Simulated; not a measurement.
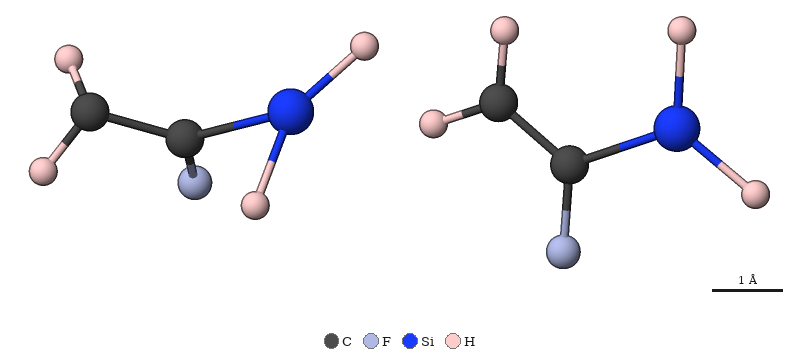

Two geometries of C₂H₄FSi (charge +1), drawn at one scale. One is the start of a relaxation, the other its converged end. The picture is a ball-and-stick view, seen at a tilt.

The calculation used RKS PBE-D4/def2-SVP. (force threshold 0.03 eV/Å; at most 250 steps)

Which of the two is the end point?

The right one is the relaxed one. The atom that moves furthest after the best rigid fit is an H atom (1.55 Å). Largest moves by element: H 1.55 Å, F 1.32 Å, C 0.45 Å, Si 0.34 Å. Near-neighbour distances that change, for instance: C–C 1.454 → 1.366 Å, H–Si 1.420 → 1.490 Å, C–Si 1.892 → 1.832 Å, H–Si 1.539 → 1.490 Å. Bond angles that change, for instance: C–Si–H 75.4° → 121.0°, H–Si–H 145.2° → 121.8°, C–Si–H 138.8° → 117.2°. Among other motions, groups turn about C–Si by about 95°. Over 12 geometry steps the energy falls by 4.081 eV. The largest force component goes from 4.1 to 0.025 eV/Å. The run took 12 s on 2 threads of Intel Xeon Platinum 8488C, with other jobs on the host.
